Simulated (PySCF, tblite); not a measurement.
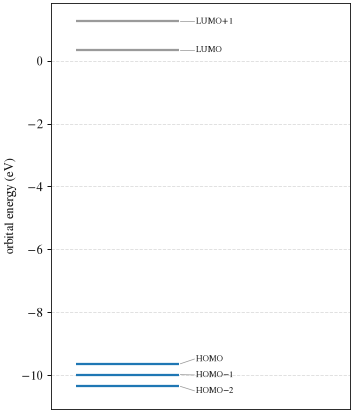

Kohn-Sham orbital energies near the frontier, ωB97X-D/def2-SVPD with PySCF, at a GFN2-xTB geometry (a minimum by its frequencies), isolated molecule; empty levels in grey, levels within 0.03 eV side by side.

Question: Which molecule has this level scheme?
A. C₂H₇BrOSi₃, SMILES C#C[Si@H](Br)[SiH2]O[SiH3]
B. C₃H₉BF₂Si, SMILES CCC[SiH2]B(F)F
C. C₅H₈BF, SMILES C=C(C)/C=C\BF
D. C₂H₉AlGeS, SMILES [AlH2][S]C[CH2][GeH3], singlet

Answer: A. HOMO −9.64 eV, LUMO 0.35 eV, separation 9.99 eV.

Note: the tight-binding geometry is rougher than a DFT one and adds to the error; spin-orbit coupling is left out, and with Br it can shift these levels and split any degenerate set; one conformer of a flexible molecule; empty levels above zero depend strongly on the basis.
